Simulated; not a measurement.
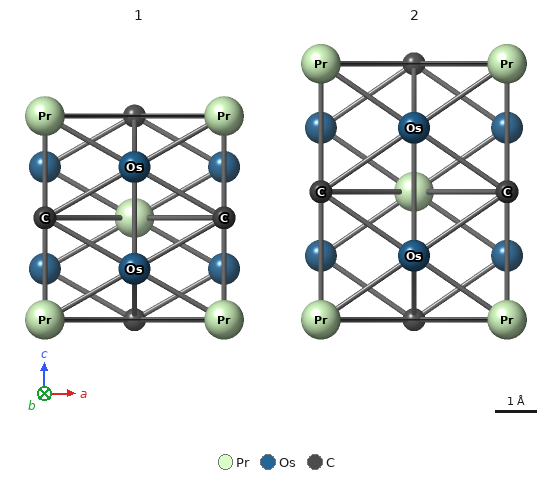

Two geometries of solid PrOs$_{2}$C (a generated structure, set up in I4/mmm) (coarse preliminary run), drawn at one scale. One is the start of a relaxation, the other its converged end. Style: ball-and-stick. Shown: the conventional cell (2 times the calculation's cell), along the b axis. Lengths and directions refer to the drawn axes.

Method: DFT PBE, scalar-relativistic, plane waves, PAW; 4f electrons in the core of a trivalent norm-conserving potential. (plane-wave cutoff 660 eV; k-point mesh 6 × 6 × 6; occupations gaussian; smearing width 0.1 eV; no spin polarisation; cell and atoms relaxed; force threshold 0.04 eV/Å; at most 70 steps)

Q: Which geometry has the lower energy?

A: Structure 2 is the relaxed one. No atom moves by more than 0.005 Å relative to the cell. The volume changes by +35.7 %, with a = b 4.385 → 4.557 Å (+3.9 %), c 4.986 → 6.266 Å (+25.7 %). Near-neighbour distances that change, for instance: C–Pr 2.493 → 3.133 Å, Os–Os 2.493 → 3.133 Å, C–Os 2.522 → 2.765 Å, Os–Pr 2.522 → 2.765 Å. Among the angles between lasting bonds that change: Pr–Os–Pr 120.8° → 111.0°, Pr–Os–Os 60.4° → 55.5°, Pr–Os–Os 119.6° → 124.5°. The space group stays I4/mmm (No. 139). After 9 accepted moves (11 points after the start) the energy has fallen by 1152 meV per atom. All forces vanish by symmetry, so only the cell relaxes. Pressure: 105.41 GPa at the start and 0.04 GPa at the end. At 2 points the geometry stayed and the basis and grid were re-selected for the new cell (energy shift of 5.4 meV per atom at most each time).

A run of the PBE cell relaxation behind this (4 atoms in its input) took 59 s of wall time on one thread of Intel Xeon Platinum 8259CL (Skylake/Cascade Lake), with a peak memory of 0.46 GiB. The command was `dft run input.yaml --threads 1 --pin off --max-ram 2560MiB --backend cpu --events-out ev --progress --plain --runs-dir out`. The host was shared, so the time is rough. The program was a development build.
